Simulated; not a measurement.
# Simulated STM of Ir(533), part 2 of 2

Aim: Tersoff-Hamann images and vacuum spectra of Ir(533).

Plane-wave DFT, LDA, built-in PAW (the session's first sound run).

So far, work function, upper face (eV): step 2 (relaxation) 5.59.

### Step 3. Images and spectra

This step: plane-wave DFT, LDA, built-in PAW; Tersoff-Hamann images.

In the Tersoff-Hamann model the current follows the density of the states between the Fermi level and the bias, at the tip's place. That density is a faint tail, so the mesh is dense, empty bands are added and converged tightly, and narrow windows give the spectrum.

File input.yaml:

```yaml
crystal:
  lattice:
    - [2.71529004, 0.0, 0.0]
    - [-1.35764502, 8.90267376, 0.0]
    - [0.0, 0.0, 22.8559451008]
  atoms:
    - { symbol: Ir, position: [0.11627907, 0.23255814, 0.371894488] }
    - { symbol: Ir, position: [0.488372095, 0.97674419, 0.3975155904] }
    - { symbol: Ir, position: [0.860465115, 0.72093023, 0.4231366928] }
    - { symbol: Ir, position: [0.2345081096, 0.4687660909, 0.4439121215] }
    - { symbol: Ir, position: [0.6085630983, 0.2170467807, 0.4689025723] }
    - { symbol: Ir, position: [0.9781352346, 0.9561713862, 0.495077633] }
    - { symbol: Ir, position: [0.3468646514, 0.6940253684, 0.5204781666] }
    - { symbol: Ir, position: [0.7213912875, 0.4429274796, 0.546390696] }
    - { symbol: Ir, position: [0.0941227398, 0.188390153, 0.5673281842] }
    - { symbol: Ir, position: [0.4688285276, 0.9370797761, 0.5932744027] }
    - { symbol: Ir, position: [0.8464079331, 0.6928008727, 0.6158645269] }
kpoints:
  mp_grid: { grid: [22, 8, 1] }
hamiltonian:
  xc: lda
scf:
  occupations: { method: fermi_dirac, width: 0.05 }
  convergence: { dr2_threshold: 1.0e-09 }
  n_extra_bands: 23
efield:
  axis: 3
  dipole_correction: true
  ramp_position: 0.97
  ramp_width: 0.06
output:
  band_densities:
    - { e_range: [-0.1, 0] }
    - { e_range: [-0.5, 0] }
    - { e_range: [-1.0, 0] }
    - { e_range: [0, 0.1] }
    - { e_range: [0, 0.5] }
    - { e_range: [0, 1.0] }
    - { e_range: [-2.0, -1.8] }
    - { e_range: [-1.8, -1.6] }
    - { e_range: [-1.6, -1.4] }
    - { e_range: [-1.4, -1.2] }
    - { e_range: [-1.2, -1.0] }
    - { e_range: [-1.0, -0.8] }
    - { e_range: [-0.8, -0.6] }
    - { e_range: [-0.6, -0.4] }
    - { e_range: [-0.4, -0.2] }
    - { e_range: [-0.2, 0.0] }
    - { e_range: [0.0, 0.2] }
    - { e_range: [0.2, 0.4] }
    - { e_range: [0.4, 0.6] }
    - { e_range: [0.6, 0.8] }
    - { e_range: [0.8, 1.0] }
    - { e_range: [1.0, 1.2] }
    - { e_range: [1.2, 1.4] }
    - { e_range: [1.4, 1.6] }
    - { e_range: [1.6, 1.8] }
    - { e_range: [1.8, 2.0] }
  band_residual_tolerance: 0.0001
  dos: { projected: true, e_range: [-5, 4] }
  write_potential: true
  write_density: true
  volumetric_format: npy
```

Started as:

```bash
$ dft run input.yaml --threads 4 --pin off --max-ram 6144MiB --backend cpu --events-out ev --progress --plain --runs-dir out
```

Numbers of over 12 decimals in the logs are rounded to 6 here.

The log of the run:

```text
[...]
Crystal: 11 atoms, lattice volume = 552.505 Å³
Basis set: ecut = 420 eV, 10849 PW (Γ)
Bands: 117, of which v1, the nominal top of the filled ones, is band 94 counted from 1 (93 counted from 0)
Symmetry: 1 space group operations
[...]
k-points: 90 of 176 (time reversal used)
[...]
SCF iter   1: F=—  HF=-128287.363495 eV  |F-HF|=—  |Δ(HF+E_count)|=         —  Δρ=6.87e-3  dr2=4.69e-1  ethr=1.77e-3  p=-0.003 e·Å  D=-8.21e-4 V/Å  ΔV_dip=0.02 eV  dr2_dipole=1.80e-3  V_vac-E_F(+/−)=5.24/5.22 eV  ⟨swp⟩=8.5  Hψ=48327  notcnv=0  defer=393
[...]
SCF iter  11: F=-128287.325693 eV  HF=-128287.325693 eV  |F-HF|=8.15e-10  |Δ(HF+E_count)|=   2.81e-9  Δρ=1.93e-7  dr2=2.66e-10  ethr=1.00e-12  p=-0.006 e·Å  D=-1.84e-3 V/Å  ΔV_dip=0.04 eV  dr2_dipole=6.19e-13  V_vac-E_F(+/−)=5.60/5.56 eV  ⟨swp⟩=20.7  Hψ=39169  notcnv=0
SCF 1 converged in 11 iterations: F = -128287.325693 eV  dr2 = 2.66e-10
[...]
NSCF: frozen V_eff on 32 k-points
efield: sawtooth ramp at fractional position 0.9700 (kept from the solve that this one continues, or follows in the run), width 0.0600; the density the first Hamiltonian is built on has a dipole p = -0.006 e·Å; the dipole correction subtracts the counter field D = -1.84e-3 V/Å, which shifts the + side's vacuum level by +0.04 eV against the − side's; the planar-averaged density in the ramp window peaks in size at 2.2e-7 e/Å³
[...]
SCF converged after 11 iterations
Free energy (F): -128287.325693 eV
[...]
Internal energy: -128287.206068 eV  (E = F + TS)
E sigma→0 (E₀):  -128287.265881 eV
Entropy (-TS):   -0.119625 eV (-10.875 meV/atom)
Fermi energy:    3.137748 eV
Dipole field:    D = -0.001838 V/Å  (p = -0.005611 e·Å, saw-weighted, corrected)
Work function:   Φ+ = 5.5999 eV   Φ− = 5.5579 eV
[...]
--- Band table (eV; the first three rows and the last of 90) ---
  k-point 0: bands = [... 90 lower, 2.3570, 2.4191, 2.5255, 2.6700, 2.9463, 2.9944, 3.1800, 3.3159, ... 19 higher]
  k-point 1: bands = [... 90 lower, 2.3156, 2.4117, 2.6898, 2.8571, 2.9257, 2.9791, 3.1062, 3.2485, ... 19 higher]
  k-point 2: bands = [... 90 lower, 2.3694, 2.4865, 2.7028, 2.7741, 2.8561, 3.0412, 3.1882, 3.4116, ... 19 higher]
  k-point 89: bands = [... 90 lower, 3.6530, 3.6699, 3.7754, 3.7819, 4.1314, 4.1467, 4.2910, 4.3545, ... 19 higher]
--- Band densities, each state counted as filled ---
  window                                       electrons  max residual (eV)  cut levels
  e_range: [-0.1, 0]                            1.431818             3.0e-6           0
  e_range: [-0.5, 0]                            6.693182             3.0e-6           0
  e_range: [-1, 0]                             13.102273             3.0e-6           0
  e_range: [0, 0.1]                             1.443182             9.6e-6           0
  e_range: [0, 0.5]                             8.397727             3.4e-5           0
  e_range: [0, 1]                              15.090909             3.5e-5           0
  e_range: [-2, -1.8]                           2.397727             2.1e-6           0
  e_range: [-1.8, -1.6]                         3.068182             2.3e-6           0
  e_range: [-1.6, -1.4]                         3.318182             2.1e-6           0
  e_range: [-1.4, -1.2]                         2.715909             2.0e-6           0
  e_range: [-1.2, -1]                           2.397727             2.3e-6           0
  e_range: [-1, -0.8]                           2.465909             2.5e-6           0
  e_range: [-0.8, -0.6]                         2.545455             2.7e-6           0
  e_range: [-0.6, -0.4]                         2.659091             2.6e-6           0
  e_range: [-0.4, -0.2]                         2.431818             2.7e-6           0
  e_range: [-0.2, 0]                            3.000000             3.0e-6           0
  e_range: [0, 0.2]                             2.852273             2.5e-5           0
  e_range: [0.2, 0.4]                           3.522727             2.4e-5           0
  e_range: [0.4, 0.6]                           3.159091             3.4e-5           0
  e_range: [0.6, 0.8]                           2.863636             3.5e-5           0
  e_range: [0.8, 1]                             2.693182             3.5e-5           0
  e_range: [1, 1.2]                             2.215909             3.2e-5           0
  e_range: [1.2, 1.4]                           2.125000             3.2e-5           0
  e_range: [1.4, 1.6]                           0.988636             3.4e-5           0
  e_range: [1.6, 1.8]                           0.693182             3.3e-5           0
  e_range: [1.8, 2]                             0.636364             3.3e-5           0
```

Run time: 12 min. Hardware: 4 threads of Arm Neoverse N1, shared host; peak memory 5.5 GiB; 47 min of CPU time.

Numbers from this step:

```yaml
energy_at_zero_smearing: -128287.2659 eV
work_function_upper_face: 5.600 eV
work_function_lower_face: 5.558 eV
dipole_along_the_normal: -0.005611 e·Å
decay_constant_at_minus_0p1_v: 1.274 Å⁻¹
decay_constant_at_minus_0p5_v: 1.307 Å⁻¹
decay_constant_at_minus_1_v: 1.320 Å⁻¹
decay_constant_at_plus_0p1_v: 1.332 Å⁻¹
decay_constant_at_plus_0p5_v: 1.270 Å⁻¹
decay_constant_at_plus_1_v: 1.243 Å⁻¹
step_between_the_vacuum_levels: 0.04200 eV
```

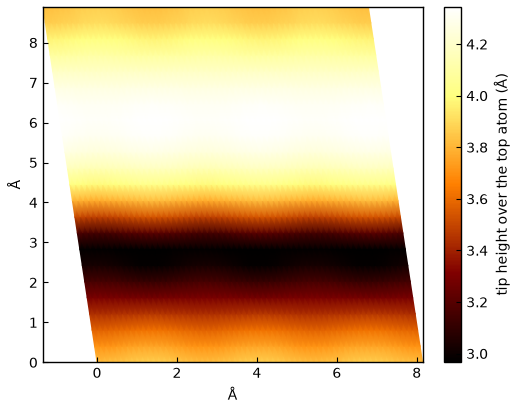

Tip height over the top atom over a1 and a2. Constant current at the density 9.868e-07 e/Å^3, sample bias +0.1 V. The cell is repeated, with its origin at the lower left corner.

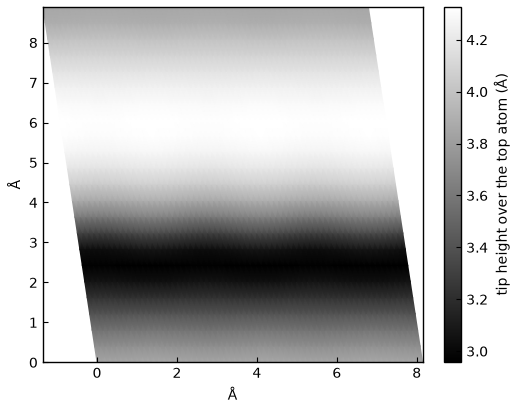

Tip height over the top atom over a1 and a2. Constant current at the density 1.654e-06 e/Å^3, sample bias -0.1 V. The cell is repeated, with its origin at the lower left corner.

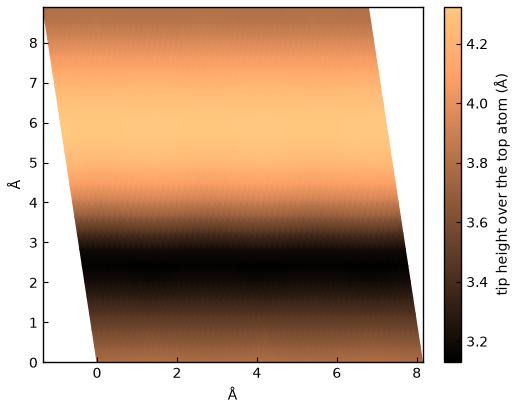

Tip height over the top atom over a1 and a2. Constant current at the density 8.182e-06 e/Å^3, sample bias -0.5 V. The cell is repeated, with its origin at the lower left corner.

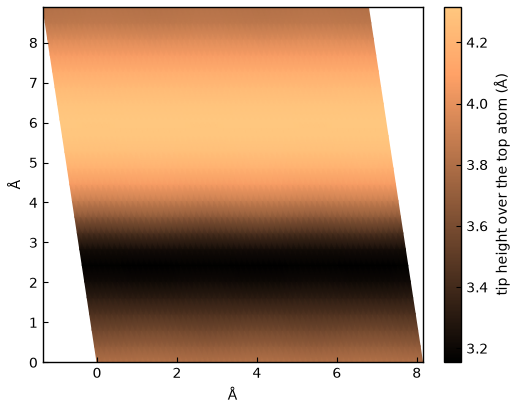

Tip height over the top atom over a1 and a2. Constant current at the density 1.312e-05 e/Å^3, sample bias -1 V. The cell is repeated, with its origin at the lower left corner.

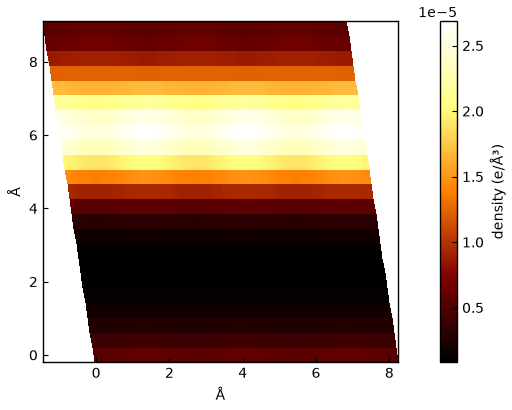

Density over a1 and a2. Constant height 4 Å over the top atom, sample bias +0.5 V. The cell is repeated, with its origin at the lower left corner.

Table of local density of states 4 A over the top atom by energy, zero at the Fermi level; values in e/(Å³ eV):

```csv
energy (eV),mean over the cell,over Ir (atom 11)
-1.90,2.8e-6,3.2e-6
-1.70,3.4e-6,5.6e-6
-1.50,6.4e-6,1.6e-5
-1.30,4.5e-6,1.1e-5
-1.10,5.3e-6,1.1e-5
-0.90,6.3e-6,1.2e-5
-0.70,1.2e-5,2.7e-5
-0.50,1.4e-5,3.5e-5
-0.30,1.6e-5,3.9e-5
-0.10,1.8e-5,4.4e-5
-0.05,1.7e-5,4.0e-5
0.05,9.9e-6,2.6e-5
0.10,1.2e-5,3.1e-5
0.30,1.9e-5,4.8e-5
0.50,2.4e-5,7.1e-5
0.70,2.4e-5,7.1e-5
0.90,1.7e-5,4.0e-5
1.10,1.9e-5,4.5e-5
1.30,2.7e-5,6.3e-5
1.50,2.5e-5,5.6e-5
1.70,3.3e-5,7.5e-5
1.90,3.5e-5,7.0e-5
```

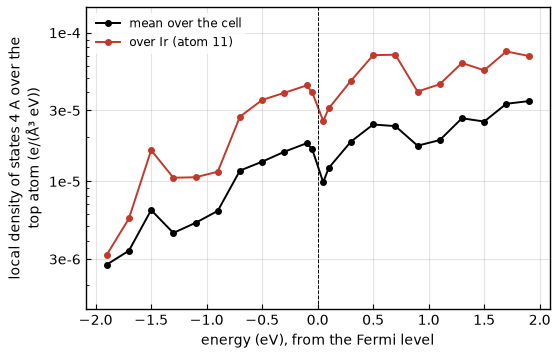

Local density of states 4 A over the top atom against energy.

States from 0 to 1 eV. Table of planar mean of the window's density by height over the top atom:

```csv
height over the top atom (Å),planar mean of the window's density (e/Å³)
1.50,0.00788
1.75,0.00455
2.00,0.00256
2.25,0.00142
2.50,7.8e-4
2.75,4.2e-4
3.00,2.3e-4
3.25,1.2e-4
3.50,6.7e-5
3.75,3.6e-5
4.00,1.9e-5
4.25,1.0e-5
4.50,5.5e-6
4.75,3.0e-6
5.00,1.6e-6
5.25,8.6e-7
5.50,4.6e-7
5.75,2.5e-7
6.00,1.4e-7
6.25,7.4e-8
6.50,4.0e-8
6.75,2.2e-8
7.00,1.2e-8
```

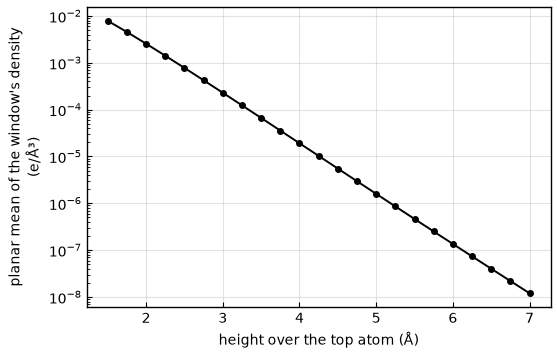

Planar mean of the window's density, plotted against height over the top atom.

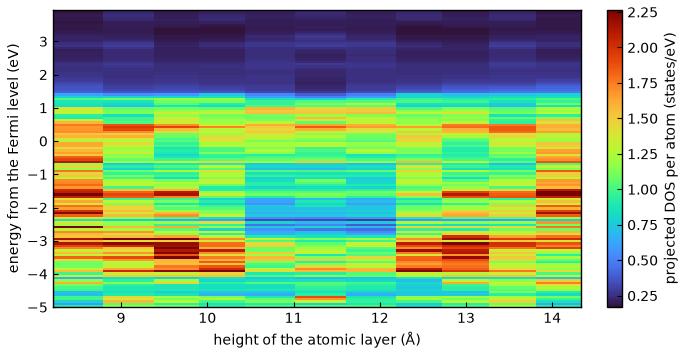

Projected DOS per atom over height of the atomic layer and energy from the Fermi level. Layers: Ir Ir Ir Ir Ir Ir Ir Ir Ir Ir Ir from below.

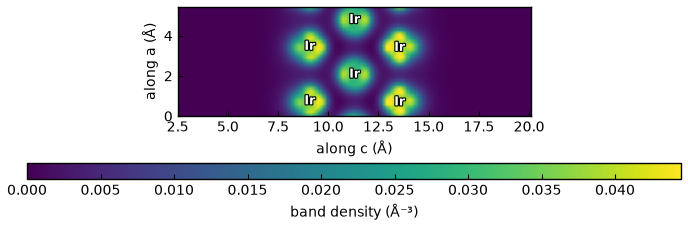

Band density in the ca plane at fractional y = 0.956, with atoms of Ir within 0.2 Å of it. The map starts off the cell's origin, so that atoms lie inside it. The far vacuum is left out of the map.

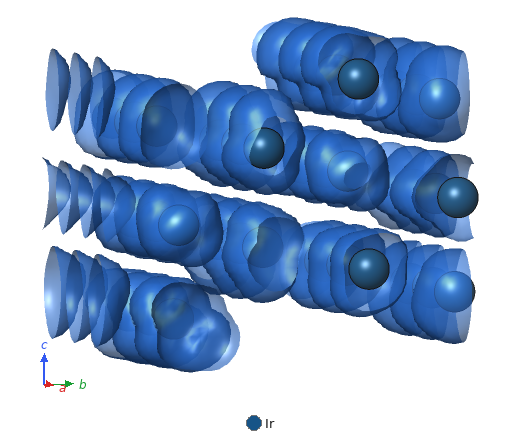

Surface of band density = 0.0092 Å⁻³, which holds about 70 % of the integral of its size. 3×1×1 cells are drawn.

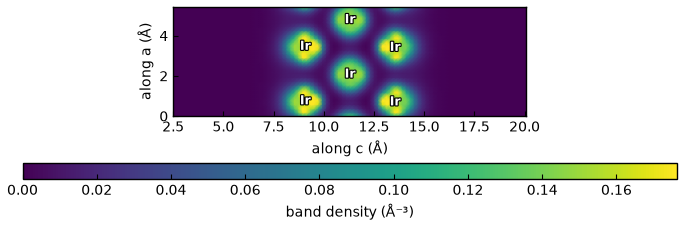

Band density in the ca plane at fractional y = 0.956, with atoms of Ir within 0.2 Å of it. The map starts off the cell's origin, so that atoms lie inside it. The far vacuum is left out of the map.

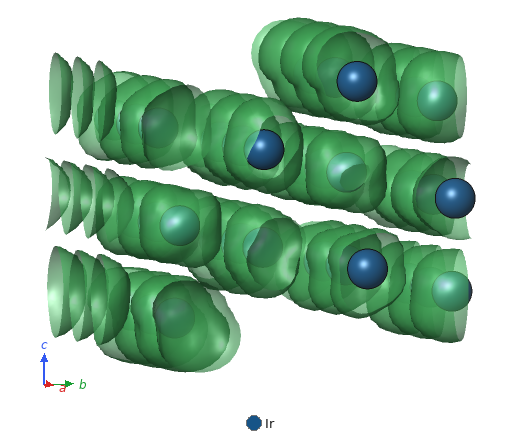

Surface of band density = 0.04 Å⁻³, which holds about 70 % of the integral of its size. 3×1×1 cells are drawn.

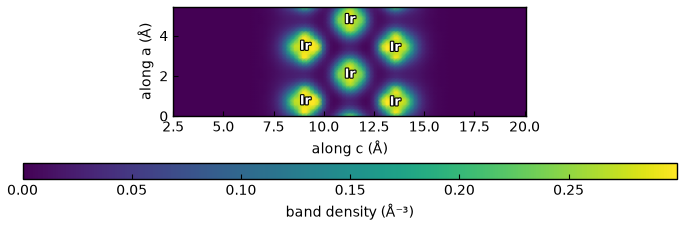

Band density in the ca plane at fractional y = 0.956, with atoms of Ir within 0.2 Å of it. The map starts off the cell's origin, so that atoms lie inside it. The far vacuum is left out of the map.

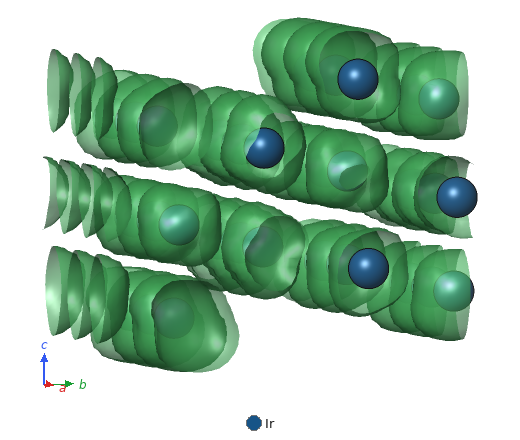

Surface of band density = 0.076 Å⁻³, which holds about 70 % of the integral of its size. 3×1×1 cells are drawn.

By hand: a state at energy E under a flat barrier decays with κ = 0.512 √(barrier in eV) Å⁻¹. For the window at +0.1 V the mean barrier is 5.60 − (+0.05) = 5.55 eV, so κ = 1.21 Å⁻¹ for states at the zone centre; the fit gives 1.33 Å⁻¹. It is larger, as for states with momentum along the surface, which decay faster.

Over the biases and setpoints the corrugation runs from 1.2 to 1.4 Å.

### Step 4. A changed input

A run with a changed input: it repeats the earlier run that gave the images with kpoints.mp_grid.grid from [22, 8, 1] to [6, 2, 1]; its output block differs too.

input.yaml, the sections that differ from step 3:

```yaml
kpoints:
  mp_grid: { grid: [6, 2, 1] }
output:
  band_densities: [{ e_range: [-0.5, 0] }, { e_range: [0, 0.5] }]
  write_potential: true
  write_density: true
  volumetric_format: npy
# crystal, hamiltonian, scf, efield: as in step 3
```

The log of the run:

```text
[...]
Crystal: 11 atoms, lattice volume = 552.505 Å³
Basis set: ecut = 420 eV, 10849 PW (Γ)
Bands: 117, of which v1, the nominal top of the filled ones, is band 94 counted from 1 (93 counted from 0)
Symmetry: 1 space group operations
[...]
k-points: 8 of 12 (time reversal used)
[...]
SCF iter   1: F=—  HF=-128287.390417 eV  |F-HF|=—  |Δ(HF+E_count)|=         —  Δρ=8.15e-3  dr2=6.92e-1  ethr=1.77e-3  p=-0.003 e·Å  D=-8.21e-4 V/Å  ΔV_dip=0.02 eV  dr2_dipole=9.01e-6  V_vac-E_F(+/−)=5.26/5.24 eV  ⟨swp⟩=8.4  Hψ=4334  notcnv=0  defer=35
[...]
SCF iter  11: F=-128287.331782 eV  HF=-128287.331782 eV  |F-HF|=6.55e-10  |Δ(HF+E_count)|=   6.14e-9  Δρ=2.34e-7  dr2=5.76e-10  ethr=1.00e-12  p=-0.005 e·Å  D=-1.50e-3 V/Å  ΔV_dip=0.03 eV  dr2_dipole=9.39e-12  V_vac-E_F(+/−)=5.60/5.56 eV  ⟨swp⟩=16.5  Hψ=3284  notcnv=0
SCF 1 converged in 11 iterations: F = -128287.331782 eV  dr2 = 5.76e-10
[...]
SCF converged after 11 iterations
Free energy (F): -128287.331782 eV
[...]
Internal energy: -128287.216188 eV  (E = F + TS)
E sigma→0 (E₀):  -128287.273985 eV
Entropy (-TS):   -0.115593 eV (-10.508 meV/atom)
Fermi energy:    3.131131 eV
Dipole field:    D = -0.001494 V/Å  (p = -0.004562 e·Å, saw-weighted, corrected)
Work function:   Φ+ = 5.5971 eV   Φ− = 5.5630 eV
[...]
--- Band table (eV; the first three rows and the last of 8) ---
  k-point 0: bands = [... 90 lower, 2.3689, 2.4364, 2.5280, 2.6925, 2.9570, 3.0037, 3.1787, 3.3255, ... 19 higher]
  k-point 1: bands = [... 90 lower, 2.4064, 2.6048, 2.6678, 2.7400, 3.0229, 3.0438, 3.2940, 3.4932, ... 19 higher]
  k-point 2: bands = [... 90 lower, 2.2398, 2.4802, 2.5895, 2.6362, 2.7738, 2.9047, 3.3247, 3.4329, ... 19 higher]
  k-point 7: bands = [... 90 lower, 3.6659, 3.6820, 3.7862, 3.7901, 4.1371, 4.1612, 4.3061, 4.3620, ... 19 higher]
--- Band densities, each state counted as filled ---
  window                                       electrons  max residual (eV)  cut levels
  e_range: [-0.5, 0]                            6.833333             3.7e-6           0
  e_range: [0, 0.5]                             8.166667             4.4e-5           0
```

Wall time 33 s (4 threads); peak memory 1.6 GiB.

```csv
quantity,this run,earlier run,difference
"work function, upper face (eV)",5.597,5.600,-0.0028
"work function, lower face (eV)",5.563,5.558,0.0051
dipole along the normal (e·Å),-0.004562,-0.005611,0.0010
decay constant at -0.5 V (Å⁻¹),1.290,1.307,-0.017
decay constant at +0.5 V (Å⁻¹),1.307,1.270,0.037
```

What moves beyond 0.01 in its unit (for the dipole 0.5 % and 5e-5 e·Å): dipole along the normal (+0.00105 e·Å), decay constant at +0.5 V (+0.0369 Å⁻¹) and decay constant at -0.5 V (-0.017 Å⁻¹).

The change shows in the results, which are not taken further.

### Step 5. What came out

```
work function                                                       : 5.60 eV
filled states, sample bias -0.1 V, setpoint the mean density at 4 Å : corrugation 1.4 Å, highest over Ir
filled states, sample bias -0.5 V, setpoint the mean density at 4 Å : corrugation 1.2 Å, highest over Ir
filled states, sample bias -1 V, setpoint the mean density at 4 Å   : corrugation 1.2 Å, highest over Ir
empty states, sample bias +0.1 V, setpoint the mean density at 4 Å  : corrugation 1.4 Å, highest over Ir
empty states, sample bias +0.5 V, setpoint the mean density at 4 Å  : corrugation 1.4 Å, highest over Ir
empty states, sample bias +1 V, setpoint the mean density at 4 Å    : corrugation 1.3 Å, highest over Ir
```

The bright spots lie over Ir in the filled states and over Ir in the empty states, with corrugations from 1.2 to 1.4 Å. Between 3 and 5 Å the density falls as exp(−2κz) with κ from 1.24 to 1.33 Å⁻¹, so the current drops by a factor of 12 to 14 per ångström. On this stepped face the corrugation is mostly the profile of the step. Windows of 0.1 eV or less hold few states of the mesh, so their images are sensitive to sampling. The Tersoff-Hamann model takes an s-wave tip and leaves out forces between tip and sample. Images nearer than 3 Å are at the edge of what it can describe. The in-plane cell was held at the value typed in, not relaxed. Spin-orbit coupling is left out, which matters for the bands of elements this heavy.

[Logs are printed without paths, hosts, clocks, repeated set-up lines and the standing remarks that a program may print on its own settings, such as how far it seeks lower states.]

[Hosts, paths, dates, database ids (printed as entryN), source tags and the programs' standing remarks are cut or masked in the printed files.]
